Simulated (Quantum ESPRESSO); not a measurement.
# Carriers in Ca2SeO (invented, started as CuAu-ordered zincblende), part 5 of 7

Aim: where do the bands of Ca2SeO (invented, started as CuAu-ordered zincblende) have their extrema, how heavy are electrons and holes, and what Seebeck coefficient follows?

Quantum ESPRESSO 7.5; DFT PBEsol, scalar-relativistic, plane waves, GBRV ultrasoft pseudopotentials.

So far, gap on the ground-state mesh (eV): step 2 (a first look on a coarse mesh) 2.18; step 3 (relaxing the structure) 1.83. The relaxed cell has a = 4.569, c = 3.948 Å (conventional setting).

## 6. Bands along a path

Eigenvalues along a path through the zone show the dispersion between the points of the mesh.

A path through the symmetry points, for the eye.

bands.in

```
 &control
  verbosity = 'high'
    calculation='bands',
    prefix='x',
    outdir='./tmp',
    pseudo_dir='./pseudo',
 /
 &system
  nbnd = 26
    ibrav=0,
    nat=4,
    ntyp=3,
    ecutwfc=45.0,
    ecutrho=270.0,
    occupations='fixed',
 /
 &electrons
  diago_full_acc = .true.
  diago_thr_init = 1.0d-9
    conv_thr=1.0d-12,
    mixing_beta=0.7,
    electron_maxstep=100,
 /
ATOMIC_SPECIES
 O      15.9990  O.upf
 Se     78.9710  Se.upf
 Ca     40.0780  Ca.upf
CELL_PARAMETERS angstrom
     4.569272254    0.000000000    0.000000000
     0.000000000    4.569272254    0.000000000
     0.000000000    0.000000000    3.947501312
ATOMIC_POSITIONS crystal
 O      0.000000000   0.000000000   0.000000000
 Se     0.500000000   0.500000000   0.500000000
 Ca     0.000000000   0.500000000   0.000000000
 Ca     0.500000000   0.000000000   1.000000000
K_POINTS crystal
 75
   0.000000000  0.000000000  0.000000000 1
   0.000000000  0.062500000  0.000000000 1
   0.000000000  0.125000000  0.000000000 1
   0.000000000  0.187500000  0.000000000 1
   0.000000000  0.250000000  0.000000000 1
   0.000000000  0.312500000  0.000000000 1
   0.000000000  0.375000000  0.000000000 1
   0.000000000  0.437500000  0.000000000 1
      [... 67 more points cut here ...]
```

Started as:

```console
$ OMP_NUM_THREADS=1 mpirun -n 4 pw.x -nk 4 -in bands.in > bands.out
```

What it wrote:

```text
[banner, memory and clock lines left out]
Program PWSCF v.7.5

     Atomic positions and unit cell read from directory:
     ./tmp/x.save/

     Message from routine setup:
     using ibrav=0 with symmetry is DISCOURAGED, use correct ibrav instead

     G-vector sticks info

     bravais-lattice index     =            0
     lattice parameter (alat)  =       8.6347  a.u.
     unit-cell volume          =     556.1769 (a.u.)^3
     number of atoms/cell      =            4
     number of atomic types    =            3
     number of electrons       =        32.00
     number of Kohn-Sham states=           26
     kinetic-energy cutoff     =      45.0000  Ry
     charge density cutoff     =     270.0000  Ry
     Exchange-correlation= SLA  PW   PSX  PSC
                           (   1   4  10   8   0   0   0)

     celldm(1)=   8.634673  celldm(2)=   0.000000  celldm(3)=   0.000000
     celldm(4)=   0.000000  celldm(5)=   0.000000  celldm(6)=   0.000000

     crystal axes: (cart. coord. in units of alat)
               a(1) = (   1.000000   0.000000   0.000000 )
               a(2) = (   0.000000   1.000000   0.000000 )
               a(3) = (   0.000000   0.000000   0.863923 )

     reciprocal axes: (cart. coord. in units 2 pi/alat)
               b(1) = (  1.000000  0.000000  0.000000 )
               b(2) = (  0.000000  1.000000  0.000000 )
               b(3) = (  0.000000  0.000000  1.157510 )

     PseudoPot. # 1 for O  read from file:
     ./pseudo/O.upf
     Pseudo is Ultrasoft + core correction, Zval =  6.0
     Using radial grid of  737 points,  5 beta functions with:
                l(1) =   0
                l(2) =   0
                l(3) =   1
                l(4) =   1
                l(5) =   2
     Q(r) pseudized with  8 coefficients,  rinner =    0.900   0.900   0.900
                                                       0.900   0.900

     PseudoPot. # 2 for Se read from file:
     ./pseudo/Se.upf
     Pseudo is Ultrasoft + core correction, Zval =  6.0
     Using radial grid of  877 points,  6 beta functions with:
                l(1) =   0
                l(2) =   0
                l(3) =   1
                l(4) =   1
                l(5) =   2
                l(6) =   2
     Q(r) pseudized with  8 coefficients,  rinner =    1.300   1.300   1.300
                                                       1.300   1.300

     PseudoPot. # 3 for Ca read from file:
     ./pseudo/Ca.upf
     Pseudo is Ultrasoft + core correction, Zval = 10.0
     Using radial grid of  845 points,  6 beta functions with:
                l(1) =   0
                l(2) =   0
                l(3) =   1
                l(4) =   1
                l(5) =   2
                l(6) =   2
     Q(r) pseudized with  8 coefficients,  rinner =    1.500   1.500   1.500
                                                       1.500   1.500

     atomic species   valence    mass     pseudopotential
     O                 6.00    15.99900     O ( 1.00)
     Se                6.00    78.97100     Se( 1.00)
     Ca               10.00    40.07800     Ca( 1.00)

     16 Sym. Ops., with inversion, found

   Cartesian axes

     site n.     atom                  positions (alat units)
         1        O      tau(   1) = (   0.0000000   0.0000000   0.0000000  )
         2        Se     tau(   2) = (   0.5000000   0.5000000   0.4319617  )
         3        Ca     tau(   3) = (   0.0000000   0.5000000   0.0000000  )
         4        Ca     tau(   4) = (   0.5000000   0.0000000   0.8639234  )

   Crystallographic axes

     site n.     atom                  positions (cryst. coord.)
         1        O      tau(   1) = (  0.0000000  0.0000000  0.0000000  )
         2        Se     tau(   2) = (  0.5000000  0.5000000  0.5000000  )
         3        Ca     tau(   3) = (  0.0000000  0.5000000  0.0000000  )
         4        Ca     tau(   4) = (  0.5000000  0.0000000  1.0000000  )

     number of k points=    75
                       cart. coord. in units 2pi/alat
        k(    1) = (   0.0000000   0.0000000   0.0000000), wk =   0.0266667
        k(    2) = (   0.0000000   0.0625000   0.0000000), wk =   0.0266667
        k(    3) = (   0.0000000   0.1250000   0.0000000), wk =   0.0266667
        k(    4) = (   0.0000000   0.1875000   0.0000000), wk =   0.0266667
        k(    5) = (   0.0000000   0.2500000   0.0000000), wk =   0.0266667
        k(    6) = (   0.0000000   0.3125000   0.0000000), wk =   0.0266667
        [...]

                       cryst. coord.
        k(    1) = (   0.0000000   0.0000000   0.0000000), wk =   0.0266667
        k(    2) = (   0.0000000   0.0625000   0.0000000), wk =   0.0266667
        k(    3) = (   0.0000000   0.1250000   0.0000000), wk =   0.0266667
        k(    4) = (   0.0000000   0.1875000   0.0000000), wk =   0.0266667
        k(    5) = (   0.0000000   0.2500000   0.0000000), wk =   0.0266667
        k(    6) = (   0.0000000   0.3125000   0.0000000), wk =   0.0266667
        [...]

     Dense  grid:    41667 G-vectors     FFT dimensions: (  45,  45,  40)

     Smooth grid:    22707 G-vectors     FFT dimensions: (  40,  40,  32)

     Dynamical RAM for                 wfc:       1.12 MB

     Dynamical RAM for     wfc (w. buffer):       1.12 MB

     Dynamical RAM for           str. fact:       1.91 MB

     Dynamical RAM for           local pot:       0.00 MB

     Dynamical RAM for          nlocal pot:       2.90 MB

     Dynamical RAM for                qrad:       3.96 MB

     Dynamical RAM for          rho,v,vnew:       3.76 MB

     Dynamical RAM for           G-vectors:       2.56 MB

     Dynamical RAM for          h,s,v(r/c):       0.12 MB

     Dynamical RAM for          <psi|beta>:       0.03 MB

     Dynamical RAM for                 psi:       2.25 MB

     Dynamical RAM for                hpsi:       2.25 MB

     Dynamical RAM for                spsi:       2.25 MB

     Dynamical RAM for      wfcinit/wfcrot:       2.27 MB

     Dynamical RAM for           addusdens:      30.36 MB

     Check: negative core charge=   -0.000002

     The potential is recalculated from file :
     ./tmp/x.save/charge-density

     Starting wfcs are   28 randomized atomic wfcs

     Band Structure Calculation
     Davidson diagonalization with overlap

     Computing kpt #:     1  of    19 on this pool

     Computing kpt #:     2  of    19 on this pool

     Computing kpt #:     3  of    19 on this pool

     Computing kpt #:     4  of    19 on this pool

     Computing kpt #:     5  of    19 on this pool

     Computing kpt #:     6  of    19 on this pool

     Computing kpt #:     7  of    19 on this pool

     Computing kpt #:     8  of    19 on this pool

     Computing kpt #:     9  of    19 on this pool

     Computing kpt #:    10  of    19 on this pool

     Computing kpt #:    11  of    19 on this pool

     Computing kpt #:    12  of    19 on this pool

     Computing kpt #:    13  of    19 on this pool

     Computing kpt #:    14  of    19 on this pool

     Computing kpt #:    15  of    19 on this pool

     Computing kpt #:    16  of    19 on this pool

     Computing kpt #:    17  of    19 on this pool

     Computing kpt #:    18  of    19 on this pool

     Computing kpt #:    19  of    19 on this pool

     ethr =  1.00E-09,  avg # of iterations = 48.2

     End of band structure calculation

          k = 0.0000 0.0000 0.0000 (  2771 PWs)   bands (ev):

   -32.6417 -32.5293 -14.0132 -14.0132 -13.7907 -13.6720 -13.4891 -13.4891
    -9.0511  -5.5488   4.8373   4.8373   5.4087   6.0668   6.0668   6.2705
     8.0994   9.3598   9.4801   9.7757  10.6845  10.6845  13.1022  13.1022
    13.6329  13.6404

          k = 0.0000 0.0625 0.0000 (  2803 PWs)   bands (ev):

   -32.6406 -32.5303 -14.0129 -14.0098 -13.7894 -13.6730 -13.5011 -13.4928
    -9.0296  -5.5408   4.7821   4.8429   5.4009   5.9711   6.0394   6.2443
     8.1366   9.4177   9.5582   9.8408  10.6984  10.7539  13.0786  13.1262
    13.6261  13.6616

          k = 0.0000 0.1250 0.0000 (  2833 PWs)   bands (ev):

   -32.6373 -32.5334 -14.0117 -13.9997 -13.7857 -13.6760 -13.5351 -13.5036
    -8.9683  -5.5179   4.6313   4.8597   5.3786   5.7249   5.9638   6.1730
     8.2394   9.5846   9.6805  10.1027  10.7396  10.9535  13.0099  13.1941
    13.6025  13.7079

          k = 0.0000 0.1875 0.0000 (  2839 PWs)   bands (ev):

   -32.6319 -32.5385 -14.0086 -13.9837 -13.7798 -13.6810 -13.5863 -13.5206
    -8.8771  -5.4834   4.4213   4.8876   5.3451   5.4038   5.8551   6.0740
     8.3937   9.7797   9.8434  10.5255  10.8057  11.2603  12.9030  13.2947
    13.5719  13.7293

     [... levels at further points cut ...]
          k = 0.5000 0.5000 0.5788 (  2856 PWs)   bands (ev):

   -32.5782 -32.5782 -14.2900 -14.1799 -13.8085 -13.8085 -13.6233 -13.2845
    -8.0060  -5.1777   3.8098   4.1025   4.1025   4.6316   4.7293   4.7293
     9.7942   9.7942  11.3174  11.8740  12.1282  13.1972  13.1972  13.2485
    14.4724  14.4724

     XML data file, pseudopotentials, collected wavefunctions
```

It took 19 s on 4 MPI ranks of Intel Xeon Platinum 8375C at 2.90GHz (Ice Lake), shared host; peak memory 0.09 GiB; 73 s of CPU time.

Electronic bands along the path, in eV, zero at the Fermi or highest occupied level of the dense run; v1 is the highest filled band, c1 the lowest empty one:

```
    point     v4     v3     v2     v1    c1    c2    c3    c4
        Γ  -0.86  -0.20  -0.20   0.00  1.83  3.09  3.21  3.50
        X  -1.14  -1.07  -0.94  -0.54  2.93  4.12  4.77  4.93
        M  -1.52  -1.52  -1.46  -0.77  4.33  4.33  4.94  5.62
        Γ  -0.86  -0.20  -0.20   0.00  1.83  3.09  3.21  3.50
        Z  -1.68  -0.97  -0.59  -0.59  3.45  5.63  5.63  5.78
        R  -1.73  -1.49  -0.82  -0.20  4.31  4.38  4.46  5.65
        A  -2.17  -1.64  -1.54  -1.54  3.52  3.52  5.05  5.60
        Z  -1.68  -0.97  -0.59  -0.59  3.45  5.63  5.63  5.78
jump to X  -1.14  -1.07  -0.94  -0.54  2.93  4.12  4.77  4.93
        R  -1.73  -1.49  -0.82  -0.20  4.31  4.38  4.46  5.65
jump to M  -1.52  -1.52  -1.46  -0.77  4.33  4.33  4.94  5.62
        A  -2.17  -1.64  -1.54  -1.54  3.52  3.52  5.05  5.60
```

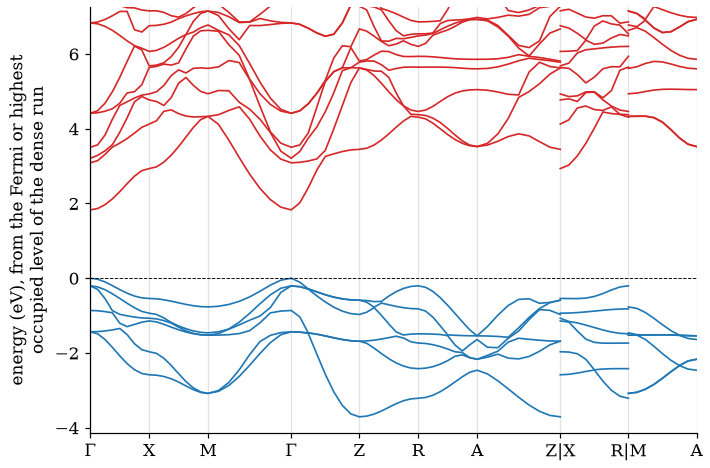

Electronic bands along the path; lines of filled and empty bands in two colours.

On this path the gap is direct, 1.83 eV, with the valence top at Γ and the conduction bottom at Γ.

(Continued in part 6 of 7.)

[Launcher and loader lines and one remark on files are left out of these logs.]

[Logs are printed without paths, hosts, clocks, repeated set-up lines and the standing remarks that a program may print on its own settings, such as how far it seeks lower states.]

[Hosts, paths, dates, database ids (printed as entryN), source tags and the programs' standing remarks are cut or masked in the printed files.]
